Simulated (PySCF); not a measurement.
# BeI: changing the method

Aim: see what other levels and later steps give for BeI.

The runs use PySCF 2.14.0; method and basis as typed in the scripts.

2 further runs of the same task are left out: 1 for a known fault of the program, 1 that didn't finish.

**1. The system as given**

BeI: 2 atoms, charge 0, spin multiplicity 2.

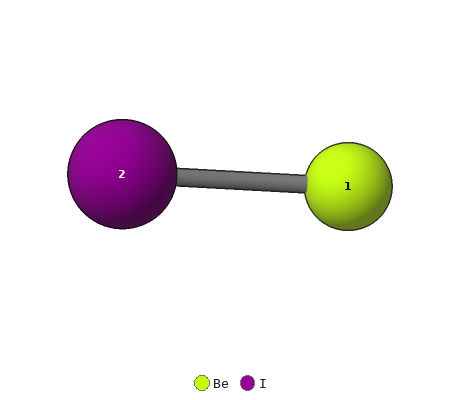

As it starts; beryllium green, iodine purple; atoms are numbered from 1 in the order of the file.

**2. The run that the others are compared with**

input.py

```python
from pyscf import gto, scf, mp

mol = gto.M(
    atom='Be 0 0 0; I 0 0 2.428',
    basis='x2c-svpall',
    charge=0,
    spin=1,
    verbose=4,
)
mf = scf.UHF(mol)
mf = mf.sfx2c1e()
mf.kernel()
mp.MP2(mf, frozen=18).kernel()
mf.dip_moment()
print('orbital energies (hartree):', [e[max(0, n-3):n+3].round(4) for e, n in zip(mf.mo_energy, mol.nelec)])
```

Started as:

```bash
$ OMP_NUM_THREADS=1 python input.py
```

The program printed:

```text
PySCF version 2.14.0

[INPUT] verbose = 4
[INPUT] num. atoms = 2
[INPUT] num. electrons = 57
[INPUT] charge = 0
[INPUT] spin (= nelec alpha-beta = 2S) = 1
[INPUT] symmetry False subgroup None
[INPUT] Mole.unit = angstrom
[INPUT] Symbol           X                Y                Z      unit          X                Y                Z       unit  Magmom
[INPUT]  1 Be     0.000000000000   0.000000000000   0.000000000000 AA    0.000000000000   0.000000000000   0.000000000000 Bohr   0.0
[INPUT]  2 I      0.000000000000   0.000000000000   2.428000000000 AA    0.000000000000   0.000000000000   4.588255030444 Bohr   0.0

nuclear repulsion = 46.2049294542998
number of shells = 5
number of NR pGTOs = 124
number of NR cGTOs = 45
basis = x2c-svpall
ecp = {}

******** <class 'pyscf.x2c.sfx2c1e.sfX2C1eUHF'> ********
method = sfX2C1eUHF
initial guess = minao
damping factor = 0
level_shift factor = 0
DIIS = <class 'pyscf.scf.diis.CDIIS'>
diis_start_cycle = 1
diis_space = 8
diis_damp = 0
SCF conv_tol = 1e-09
SCF conv_tol_grad = None
SCF max_cycles = 50
direct_scf = True
direct_scf_tol = 1e-13
number electrons alpha = 29  beta = 28

******** <class 'pyscf.x2c.sfx2c1e.SpinFreeX2CHelper'> ********
approx = 1e
xuncontract = 1
Set gradient conv threshold to 3.16228e-05
init E= -7126.61793397479
[... the frontier-level lines of each cycle are left out ...]

cycle= 1 E= -7126.66327706198  delta_E= -0.0453  |g|= 0.143  |ddm|= 1.07
cycle= 2 E= -7126.69667794772  delta_E= -0.0334  |g|= 0.073  |ddm|= 0.469
cycle= 3 E= -7126.70431647319  delta_E= -0.00764  |g|= 0.0331  |ddm|= 0.173
cycle= 4 E= -7126.70856580924  delta_E= -0.00425  |g|= 0.0101  |ddm|= 0.196
cycle= 5 E= -7126.70892665733  delta_E= -0.000361  |g|= 0.00475  |ddm|= 0.0533
cycle= 6 E= -7126.70902226291  delta_E= -9.56e-05  |g|= 0.00222  |ddm|= 0.0276
cycle= 7 E= -7126.70904656572  delta_E= -2.43e-05  |g|= 0.000578  |ddm|= 0.0169
cycle= 8 E= -7126.70904796051  delta_E= -1.39e-06  |g|= 0.00013  |ddm|= 0.00412
cycle= 9 E= -7126.70904802518  delta_E= -6.47e-08  |g|= 3.27e-05  |ddm|= 0.000881
cycle= 10 E= -7126.70904802874  delta_E= -3.56e-09  |g|= 1.24e-05  |ddm|= 0.000181
cycle= 11 E= -7126.70904802934  delta_E= -5.94e-10  |g|= 5.46e-06  |ddm|= 5.95e-05
Extra cycle  E= -7126.7090480294  delta_E= -6.37e-11  |g|= 3.02e-06  |ddm|= 1.49e-05
converged SCF energy = -7126.7090480294  <S^2> = 0.75394843  2S+1 = 2.0039445

******** <class 'pyscf.mp.ump2.UMP2'> ********
nocc = (np.int64(11), np.int64(10)), nmo = (27, 27)
frozen orbitals 18
E(UMP2) = -7126.83320497233  E_corr = -0.124156942931145
E(SCS-UMP2) = -7126.82525168824  E_corr = -0.116203658841556
E_corr(same-spin) = -0.0378284684720968
E_corr(oppo-spin) = -0.0863284744590479
Dipole moment(X, Y, Z, Debye):  0.00000, -0.00000, -1.98380
orbital energies (hartree): [array([-0.365 , -0.365 , -0.3378,  0.0322,  0.0322,  0.1273]), array([-0.4274, -0.3649, -0.3649,  0.009 ,  0.0733,  0.0733])]
```

It took 2.7 s on 1 thread of Arm Neoverse N1, shared host; peak memory 0.13 GiB.

In short: E(SCF) = -7126.709048 Eh, 11 cycles, E(MP2) − E(SCF) = -0.12416 Eh, ⟨S²⟩ = 0.754, μ = 1.98 D (of the SCF density).

The bond length is a typed value, not an optimised one.

**3. Geometry optimisation**

Run 1 changes step after the SCF: mp2 → optimize.

input.py

```python
from pyscf import gto, scf
from pyscf.geomopt.geometric_solver import optimize

mol = gto.M(
    atom='Be 0 0 0; I 0 0 2.428',
    basis='x2c-svpall',
    charge=0,
    spin=1,
    verbose=4,
)
mf = scf.UHF(mol)
mf = mf.sfx2c1e()
mf.kernel()
mol_eq = optimize(mf, maxsteps=30)
print('optimised geometry (angstrom)')
print(mol_eq.tostring('raw'))
print('orbital energies (hartree):', [e[max(0, n-3):n+3].round(4) for e, n in zip(mf.mo_energy, mol.nelec)])
```

Started as:

```bash
$ OMP_NUM_THREADS=1 python input.py
```

The program printed:

```text
[... 40 set-up lines left out, the same as in an earlier log ...]
init E= -7126.61793397479
[... the frontier-level lines of each cycle are left out ...]

cycle= 1 E= -7126.66327706198  delta_E= -0.0453  |g|= 0.143  |ddm|= 1.07
cycle= 2 E= -7126.69667794772  delta_E= -0.0334  |g|= 0.073  |ddm|= 0.469
cycle= 3 E= -7126.70431647319  delta_E= -0.00764  |g|= 0.0331  |ddm|= 0.173
cycle= 4 E= -7126.70856580924  delta_E= -0.00425  |g|= 0.0101  |ddm|= 0.196
cycle= 5 E= -7126.70892665733  delta_E= -0.000361  |g|= 0.00475  |ddm|= 0.0533
cycle= 6 E= -7126.70902226291  delta_E= -9.56e-05  |g|= 0.00222  |ddm|= 0.0276
cycle= 7 E= -7126.70904656572  delta_E= -2.43e-05  |g|= 0.000578  |ddm|= 0.0169
cycle= 8 E= -7126.70904796051  delta_E= -1.39e-06  |g|= 0.00013  |ddm|= 0.00412
cycle= 9 E= -7126.70904802518  delta_E= -6.47e-08  |g|= 3.27e-05  |ddm|= 0.000881
cycle= 10 E= -7126.70904802874  delta_E= -3.56e-09  |g|= 1.24e-05  |ddm|= 0.000181
cycle= 11 E= -7126.70904802934  delta_E= -5.94e-10  |g|= 5.46e-06  |ddm|= 5.95e-05
Extra cycle  E= -7126.7090480294  delta_E= -6.37e-11  |g|= 3.02e-06  |ddm|= 1.49e-05
converged SCF energy = -7126.7090480294  <S^2> = 0.75394843  2S+1 = 2.0039445
Create scanner for <class 'pyscf.grad.uhf.Gradients'>
Create scanner for <class 'pyscf.x2c.sfx2c1e.sfX2C1eUHF'>
input.py

Current date and time:

#|     Arguments passed to driver run_optimizer():      |#
logIni                    <dir>
maxiter                   30
----------------------------------------------------------
Custom engine selected.
Bonds will be generated from interatomic distances less than 1.20 times sum of covalent radii
6 internal coordinates being used (instead of 6 Cartesians)
Internal coordinate system (atoms numbered from 1):
Distance 1-2
Translation-X 1-2
Translation-Y 1-2
Translation-Z 1-2
Rotation-A 1-2
Rotation-B 1-2
Rotation-C 1-2
> ===== Optimization Info: ====
> Job type: Energy minimization
> Maximum number of optimization cycles: 30
> Initial / maximum trust radius (Angstrom): 0.100 / 0.300
> Convergence Criteria:
> Will converge when all 5 criteria are reached:
>  |Delta-E| < 1.00e-06
>  RMS-Grad  < 3.00e-04
>  Max-Grad  < 4.50e-04
>  RMS-Disp  < 1.20e-03
>  Max-Disp  < 1.80e-03
> === End Optimization Info ===

Geometry optimization cycle 1
Cartesian coordinates (Angstrom)
 Atom        New coordinates             dX        dY        dZ
  Be   0.000000   0.000000   0.000000    0.000000  0.000000  0.000000
   I   0.000000   0.000000   2.428000    0.000000  0.000000  0.000000

WARN: Mole.unit (angstrom) is changed to Bohr

New geometry
   1 Be     0.000000000000   0.000000000000   0.000000000000 AA    0.000000000000   0.000000000000   0.000000000000 Bohr
   2 I      0.000000000000   0.000000000000   2.428000000000 AA    0.000000000000   0.000000000000   4.588255030444 Bohr

******** <class 'pyscf.scf.hf.sfX2C1eUHF_Scanner'> ********
method = sfX2C1eUHF_Scanner
initial guess = minao
damping factor = 0
level_shift factor = 0
DIIS = <class 'pyscf.scf.diis.CDIIS'>
diis_start_cycle = 1
diis_space = 8
diis_damp = 0
SCF conv_tol = 1e-09
SCF conv_tol_grad = None
SCF max_cycles = 50
direct_scf = True
direct_scf_tol = 1e-13
number electrons alpha = 29  beta = 28

******** <class 'pyscf.x2c.sfx2c1e.SpinFreeX2CHelper'> ********
approx = 1e
xuncontract = 1
Set gradient conv threshold to 3.16228e-05
init E= -7126.7090480294
cycle= 1 E= -7126.70904802942  delta_E= -1.82e-11  |g|= 1.8e-06  |ddm|= 8.18e-06
Extra cycle  E= -7126.70904802943  delta_E= -1.18e-11  |g|= 1.08e-06  |ddm|= 4.74e-06
converged SCF energy = -7126.70904802943  <S^2> = 0.75394922  2S+1 = 2.0039453

******** <class 'pyscf.grad.rhf.Gradients_Scanner'> for <class 'pyscf.scf.hf.sfX2C1eUHF_Scanner'> ********
unit = Eh/Bohr
--------------- sfX2C1eUHF_Scanner gradients ---------------
         x                y                z
0 Be     0.0000000000     0.0000000000    -0.0304284958
1 I    -0.0000000000    -0.0000000000     0.0304284958
----------------------------------------------
cycle 1: E = -7126.70904803  dE = -7126.71  norm(grad) = 0.0430324
Step    0 : Gradient = 3.043e-02/3.043e-02 (rms/max) Energy = -7126.7090480294
Hessian Eigenvalues: 5.00000e-02 5.00000e-02 5.00000e-02 ... 5.00000e-02 5.00000e-02 6.01484e-02

Geometry optimization cycle 2
Cartesian coordinates (Angstrom)
 Atom        New coordinates             dX        dY        dZ
  Be  -0.000000  -0.000000   0.100000   -0.000000 -0.000000  0.100000
   I   0.000000   0.000000   2.328000    0.000000  0.000000 -0.100000
New geometry
   1 Be    -0.000000000242  -0.000000000038   0.100000000003 AA   -0.000000000457  -0.000000000072   0.188972612463 Bohr
   2 I      0.000000000242   0.000000000038   2.327999999997 AA    0.000000000457   0.000000000072   4.399282417982 Bohr

******** <class 'pyscf.scf.hf.sfX2C1eUHF_Scanner'> ********
method = sfX2C1eUHF_Scanner
initial guess = minao
damping factor = 0
level_shift factor = 0
DIIS = <class 'pyscf.scf.diis.CDIIS'>
diis_start_cycle = 1
diis_space = 8
diis_damp = 0
SCF conv_tol = 1e-09
SCF conv_tol_grad = None
SCF max_cycles = 50
direct_scf = True
direct_scf_tol = 1e-13
number electrons alpha = 29  beta = 28

******** <class 'pyscf.x2c.sfx2c1e.SpinFreeX2CHelper'> ********
approx = 1e
xuncontract = 1
Set gradient conv threshold to 3.16228e-05
init E= -7126.77573255387
cycle= 1 E= -7126.71495081997  delta_E= 0.0608  |g|= 0.0215  |ddm|= 0.113
cycle= 2 E= -7126.71542939092  delta_E= -0.000479  |g|= 0.0074  |ddm|= 0.0608
cycle= 3 E= -7126.7154809048  delta_E= -5.15e-05  |g|= 0.0025  |ddm|= 0.0155
cycle= 4 E= -7126.71549992768  delta_E= -1.9e-05  |g|= 0.00111  |ddm|= 0.0106
cycle= 5 E= -7126.71550462328  delta_E= -4.7e-06  |g|= 0.000424  |ddm|= 0.00616
cycle= 6 E= -7126.71550530536  delta_E= -6.82e-07  |g|= 0.000107  |ddm|= 0.00275
cycle= 7 E= -7126.71550533963  delta_E= -3.43e-08  |g|= 2.73e-05  |ddm|= 0.000623
cycle= 8 E= -7126.71550534099  delta_E= -1.37e-09  |g|= 8.73e-06  |ddm|= 8.91e-05
cycle= 9 E= -7126.71550534121  delta_E= -2.19e-10  |g|= 2.52e-06  |ddm|= 4.25e-05
Extra cycle  E= -7126.71550534123  delta_E= -1.55e-11  |g|= 1.49e-06  |ddm|= 7.12e-06
converged SCF energy = -7126.71550534123  <S^2> = 0.75331385  2S+1 = 2.0033111

******** <class 'pyscf.grad.rhf.Gradients_Scanner'> for <class 'pyscf.scf.hf.sfX2C1eUHF_Scanner'> ********
unit = Eh/Bohr
--------------- sfX2C1eUHF_Scanner gradients ---------------
         x                y                z
0 Be    -0.0000000000     0.0000000000     0.0002112866
1 I     0.0000000000    -0.0000000000    -0.0002112866
----------------------------------------------
cycle 2: E = -7126.71550534  dE = -0.00645731  norm(grad) = 0.000298804
Step    1 : Displace = 1.000e-01/1.000e-01 (rms/max) Trust = 1.000e-01 (=) Grad = 2.113e-04/2.113e-04 (rms/max) E (change) = -7126.7155053412 (-6.457e-03) Quality = 0.896
Hessian Eigenvalues: 5.00000e-02 5.00000e-02 5.00000e-02 ... 5.00000e-02 5.00000e-02 8.10694e-02

Geometry optimization cycle 3
Cartesian coordinates (Angstrom)
 Atom        New coordinates             dX        dY        dZ
  Be  -0.000000  -0.000000   0.099310    0.000000 -0.000000 -0.000690
   I   0.000000   0.000000   2.328690   -0.000000  0.000000  0.000690
New geometry
   1 Be    -0.000000000198  -0.000000000112   0.099310417316 AA   -0.000000000374  -0.000000000212   0.187669490044 Bohr
   2 I      0.000000000198   0.000000000112   2.328689582683 AA    0.000000000374   0.000000000212   4.400585540398 Bohr

******** <class 'pyscf.scf.hf.sfX2C1eUHF_Scanner'> ********
method = sfX2C1eUHF_Scanner
initial guess = minao
damping factor = 0
level_shift factor = 0
DIIS = <class 'pyscf.scf.diis.CDIIS'>
diis_start_cycle = 1
diis_space = 8
diis_damp = 0
SCF conv_tol = 1e-09
SCF conv_tol_grad = None
SCF max_cycles = 50
direct_scf = True
direct_scf_tol = 1e-13
number electrons alpha = 29  beta = 28

******** <class 'pyscf.x2c.sfx2c1e.SpinFreeX2CHelper'> ********
approx = 1e
xuncontract = 1
Set gradient conv threshold to 3.16228e-05
init E= -7126.71508694015
cycle= 1 E= -7126.71550547097  delta_E= -0.000419  |g|= 0.000155  |ddm|= 0.000887
cycle= 2 E= -7126.71550549535  delta_E= -2.44e-08  |g|= 5.31e-05  |ddm|= 0.000438
cycle= 3 E= -7126.7155054978  delta_E= -2.46e-09  |g|= 1.68e-05  |ddm|= 0.000111
cycle= 4 E= -7126.71550549863  delta_E= -8.23e-10  |g|= 7.19e-06  |ddm|= 6.99e-05
Extra cycle  E= -7126.71550549876  delta_E= -1.37e-10  |g|= 4.6e-06  |ddm|= 2.09e-05
converged SCF energy = -7126.71550549876  <S^2> = 0.75331364  2S+1 = 2.0033109

******** <class 'pyscf.grad.rhf.Gradients_Scanner'> for <class 'pyscf.scf.hf.sfX2C1eUHF_Scanner'> ********
unit = Eh/Bohr
--------------- sfX2C1eUHF_Scanner gradients ---------------
         x                y                z
0 Be    -0.0000000000     0.0000000000    -0.0000911086
1 I     0.0000000000    -0.0000000000     0.0000911086
----------------------------------------------
cycle 3: E = -7126.7155055  dE = -1.57537e-07  norm(grad) = 0.000128847
Step    2 : Displace = 6.896e-04/6.896e-04 (rms/max) Trust = 1.414e-01 (+) Grad = 9.111e-05/9.111e-05 (rms/max) E (change) = -7126.7155054988 (-1.575e-07) Quality = 0.572
Hessian Eigenvalues: 5.00000e-02 5.00000e-02 5.00000e-02 ... 5.00000e-02 5.00000e-02 8.10694e-02
Converged! =D

    #| If this code has benefited your research, please support us by citing: |#
    #| Wang, L.-P.; Song, C.C. (2016) "Geometry optimization made simple with |#
    #| translation and rotation coordinates", J. Chem, Phys. 144, 214108.     |#
    #|                                     |#
optimised geometry (angstrom)
Be         -0.00000000       -0.00000000        0.09931042
I           0.00000000        0.00000000        2.32868958
orbital energies (hartree): [array([-0.365 , -0.365 , -0.3378,  0.0322,  0.0322,  0.1273]), array([-0.4274, -0.3649, -0.3649,  0.009 ,  0.0733,  0.0733])]
```

Run time: 21 s. Hardware: 1 thread of Arm Neoverse N1, shared host; peak memory 0.17 GiB.

Outcome: at the starting geometry E(SCF) = -7126.709048 Eh (no change), 11 cycles, ⟨S²⟩ = 0.754, optimised bond 2.229 Å in 3 steps; the optimisation lowers the energy by 0.176 eV.

The steps of the relaxation:

```tsv
step	energy from step 1 (hartree)
1	0.000000
2	-0.006457
3	-0.006457
```

The bond:

```tsv
bond	before (Å)	after (Å)	change (Å)
Be1–I2	2.428	2.229	-0.199
```

**4. ROHF**

Run 2 changes SCF type: UHF → ROHF.

input.py

```python
from pyscf import gto, scf, mp

mol = gto.M(
    atom='Be 0 0 0; I 0 0 2.428',
    basis='x2c-svpall',
    charge=0,
    spin=1,
    verbose=4,
)
mf = scf.ROHF(mol)
mf = mf.sfx2c1e()
mf.kernel()
mp.MP2(mf, frozen=18).kernel()
mf.dip_moment()
print('orbital energies (hartree):', mf.mo_energy[..., max(0, mol.nelec[1]-3):mol.nelec[0]+3].round(4))
```

Started as:

```bash
$ OMP_NUM_THREADS=1 python input.py
```

The program printed, cut to the lines that bear on the results:

```text
[lines on the frontier levels of each cycle are left out]
[... 20 set-up lines left out, the same as in an earlier log ...]
******** <class 'pyscf.x2c.sfx2c1e.sfX2C1eROHF'> ********
method = sfX2C1eROHF
[... 12 set-up lines left out, the same as in an earlier log ...]
num. doubly occ = 28  num. singly occ = 1
[... 5 set-up lines left out, the same as in an earlier log ...]
init E= -7126.61793397479
cycle= 1 E= -7126.66327706197  delta_E= -0.0453  |g|= 0.174  |ddm|= 1.07
cycle= 2 E= -7126.69657164464  delta_E= -0.0333  |g|= 0.093  |ddm|= 0.55
cycle= 3 E= -7126.7054795659  delta_E= -0.00891  |g|= 0.0296  |ddm|= 0.195
cycle= 4 E= -7126.70845134885  delta_E= -0.00297  |g|= 0.00795  |ddm|= 0.211
cycle= 5 E= -7126.70850776751  delta_E= -5.64e-05  |g|= 0.00288  |ddm|= 0.0381
cycle= 6 E= -7126.70853507075  delta_E= -2.73e-05  |g|= 0.000352  |ddm|= 0.0168
cycle= 7 E= -7126.70853530054  delta_E= -2.3e-07  |g|= 0.000104  |ddm|= 0.00171
cycle= 8 E= -7126.70853531442  delta_E= -1.39e-08  |g|= 4.02e-05  |ddm|= 0.000527
cycle= 9 E= -7126.70853531893  delta_E= -4.5e-09  |g|= 1.09e-05  |ddm|= 0.000228
cycle= 10 E= -7126.70853531915  delta_E= -2.2e-10  |g|= 1.41e-06  |ddm|= 4.1e-05
Extra cycle  E= -7126.70853531915  delta_E=    0  |g|= 4.89e-07  |ddm|= 5.27e-06
converged SCF energy = -7126.70853531915

WARN: RMP2 method does not support ROHF method. ROHF object is converted to UHF object and UMP2 method is called.

******** <class 'pyscf.mp.ump2.UMP2'> ********
nocc = (np.int64(11), np.int64(10)), nmo = (27, 27)
frozen orbitals 18
E(UMP2) = -7126.83219127589  E_corr = -0.12365595674394
E(SCS-UMP2) = -7126.82427499319  E_corr = -0.115739674042144
E_corr(same-spin) = -0.037670162366059
E_corr(oppo-spin) = -0.0859857943778814
Dipole moment(X, Y, Z, Debye):  0.00000, -0.00000, -2.00862
orbital energies (hartree): [-0.4352 -0.3646 -0.3646 -0.1492  0.0531  0.0531  0.139 ]
```

Run time: 2.6 s. Hardware: 1 thread of Arm Neoverse N1, shared host.

Outcome: E(SCF) = -7126.708535 Eh (+0.0140 eV from the base), 10 cycles, E(MP2) − E(SCF) = -0.12366 Eh, μ = 2.01 D (of the SCF density).

On these ROHF orbitals the MP2 class gives a UMP2 expression without the singles term, not ROMP2.

[end of part 1 of 2]
